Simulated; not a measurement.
# Relaxation around Sc on the B site in BN

Sc on the B site in BN, a crystal with space group P6₃mc: neutral, in a supercell of 128 atoms. The atoms were relaxed with r²SCAN.

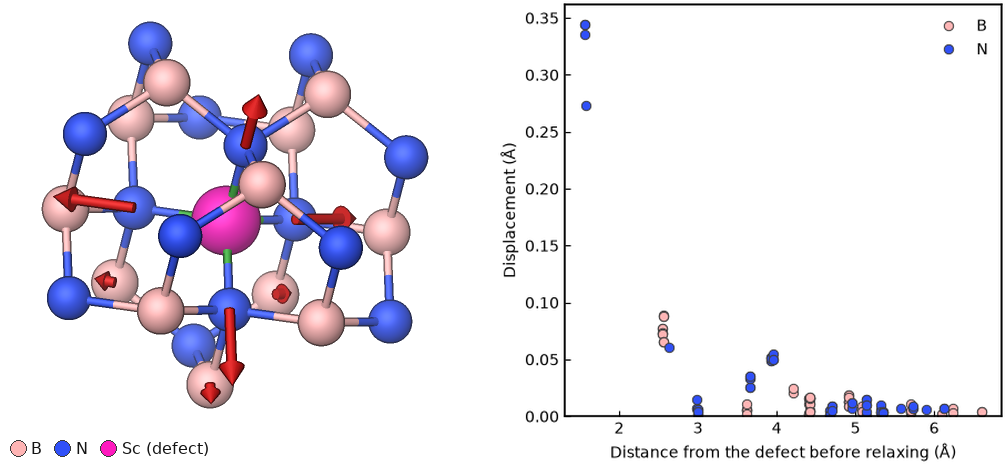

Left: the surroundings of the defect before relaxing, with arrows 4 times as long as the displacements. Right: how far each other atom moves.

The nearest neighbours of the Sc atom are four N. Their distance from it grows from 1.56 to 1.89 Å on average. The largest displacement of another atom is 0.34 Å; beyond 4.9 Å, half the shortest distance between a defect and its periodic image, no atom moves by more than 0.02 Å.

Run time: 4.1 min on 4 threads of Arm Neoverse V1, shared host (relaxation of atoms, r2SCAN, ScB63N64, 128 atoms, k-mesh 1×1×1, cutoff 500 eV).
